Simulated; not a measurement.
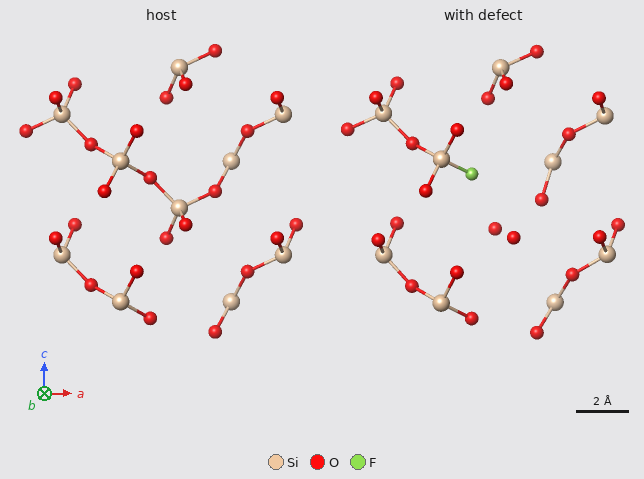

Left: perfect SiO$_{2}$. Right: the same region with a pair of point defects, after relaxing the atoms in a supercell of 72 sites. The picture is a ball-and-stick view of the atoms within 6.0 Å of one point, in a slice 4.2 Å thick across the line of sight, seen along the b axis.

The calculation used DFT, PBEsol, PAW, plane waves. Set-up: plane-wave cutoff 420 eV; k-point mesh 1 × 1 × 1; mesh shifted by (0.25, 0.25, 0.25); collinear spin. Fermi-Dirac smearing of 0.01 eV. A uniform background neutralises the charged cell. The axes drawn are those of the host's conventional cell.

**Which defect is it?**

An oxygen atom is replaced by fluorine and a silicon atom is taken out (a vacancy), the two sites 1.6 Å apart.

The charge state of the cell is +1.

**What does the relaxation do around it?**

In the host the O atom has 2 Si at 1.62 Å; the F atom ends with 1 Si at 1.58 Å. Around the empty Si site the host had 4 O at 1.62 Å; after relaxation the nearest atoms are 2 O at 1.41 to 1.60 Å. Of the host's atoms, an oxygen atom moves furthest from its site, by 0.71 Å. The F atom itself moves 0.19 Å from where it was put. The cell's net moment is 4.00 μB.

Limits of the set-up: the cell is charged, on a uniform background, and energies carry no finite-size correction.

Time and hardware: the PBEsol relaxation behind this (71 atoms in its input) needed 46 s (wall time) on one NVIDIA H100 GPU, with 2 threads of AMD EPYC 7R13. Launch command: `dft run in.yaml --threads 2 --pin off --max-ram 30400MiB --runs-dir r --events-out ev --progress --plain --backend cuda --devices 0, --max-vram 18GiB`. The machine was shared, so the time is rough. The program was a development build.
